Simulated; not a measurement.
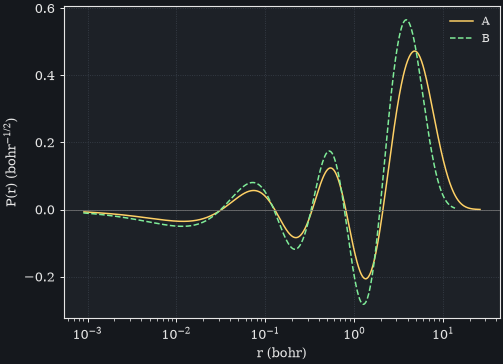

Two nuclei with the same 55 electrons, [Xe] 6s1 (high spin), were computed: Ba⁺; Cs. Level of theory: scalar-relativistic Kohn-Sham, PBE, spin-polarised, spherical densities, finite nucleus. Computed with the in-house radial solver.

The plot shows P(r) = r R(r) of the 6s up orbital in both runs (large components where relativistic).

Question: Assign A and B.

Answer: A is Cs (⟨r⟩ = 5.62 bohr, eigenvalue −2.27 eV); B is Ba⁺ (⟨r⟩ = 4.31 bohr, eigenvalue −7.87 eV). The larger nuclear charge pulls the orbital in.

Of two timed runs behind this, the shorter took 7.4 s of wall time and the longer 12 s, on one thread (processor not recorded).
